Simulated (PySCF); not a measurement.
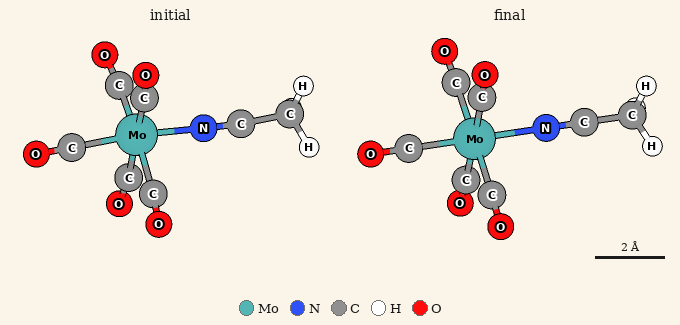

The structure of C₇H₃MoNO₅ before (left) and after (right) a relaxation, at one scale.

A ball-and-stick model, seen at a tilt.

The start comes from GFN2-xTB. Its atoms were then displaced at random by about 0.03 Å.

Method: PySCF 2.14.0, density-fitted response routines, PBE0-D3(BJ)/def2-SVP geometry optimisation, gas phase. 

### What changed between the two?

Over 8 geometry steps the energy falls by 223.4 kJ/mol. The largest move after the best rigid fit is that of an O atom, 0.17 Å. By element the largest moves are O 0.17 Å, C 0.14 Å, Mo 0.13 Å, H 0.12 Å, N 0.07 Å. Some distances before and after: C–Mo 1.855 → 2.046 Å, Mo–N 2.023 → 2.168 Å, C–Mo 1.904 → 2.046 Å, C–O 1.245 → 1.145 Å. Among the angles between lasting bonds that change: N–C–C 171.4° → 179.9°, C–C–H 102.1° → 110.1°, C–C–H 117.4° → 110.1°. Cost: 2.8 min on 2 threads of AMD EPYC 9R45 96-Core Processor (shared host).
